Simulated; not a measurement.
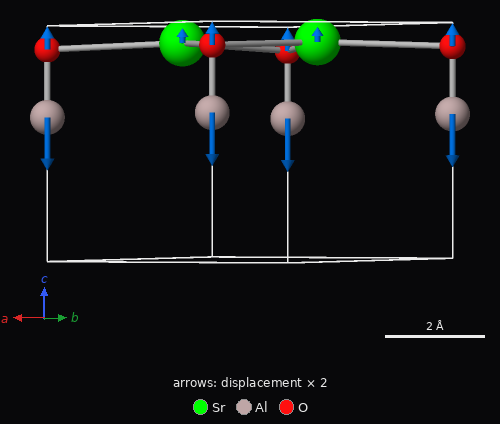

This is a relaxation of a crystal of Sr$_{2}$AlO (a generated structure, set up in P6mm) (coarse preliminary run). The starting structure is drawn; blue arrows show the displacements (the part carried along by the change of the cell is left out), 2 times their true length.

The picture is a ball-and-stick view of the cell of the calculation, seen from a free direction.

Method: DFT PBE, scalar-relativistic, plane waves, PAW. Settings: plane-wave cutoff 420 eV; k-point mesh 6 × 6 × 4; occupations gaussian; smearing width 0.1 eV; no spin polarisation; cell and atoms relaxed; force threshold 0.04 eV/Å; at most 70 steps.

### What did the optimiser do to the structure, and how much energy did it gain?

After 8 accepted moves (10 points after the start) the energy has fallen by 1369 meV per atom. Largest force component: 24 eV/Å at the start, 0.00085 eV/Å at the end. Pressure: 18.92 GPa at the start and 0.09 GPa at the end. At 2 points the geometry stayed and the basis and grid were re-selected for the new cell (energy shift of 9.4 meV per atom at most each time). The atom that moves furthest relative to the cell is the Al atom (0.54 Å along −c). Largest moves by element: Al 0.54 Å, O 0.24 Å, Sr 0.15 Å. Cell: a = b 4.989 → 5.651 Å (+13.3 %), c 4.786 → 3.662 Å (−23.5 %). Volume −1.8 %. Near-neighbour distances that change, for instance: Al–O 3.410 → 1.831 Å, Al–O 1.376 → 1.831 Å, Sr–Sr 2.880 → 3.262 Å, O–Sr 2.882 → 3.262 Å. New near contacts form, among them: Al–O (3.41 → 1.83 Å). The space group (tolerance 0.01 Å) goes from P6mm (No. 183) to P6/mmm (No. 191).

Timing: the PBE cell relaxation behind this (4 atoms in its input) needed 57 s (wall time) on one thread of Arm Neoverse V1, with a peak memory of 0.37 GiB. The command was `dft run input.yaml --threads 1 --pin off --max-ram 2560MiB --backend cpu --events-out ev --progress --plain --runs-dir out`. The host was shared with other jobs. The program was a development build.
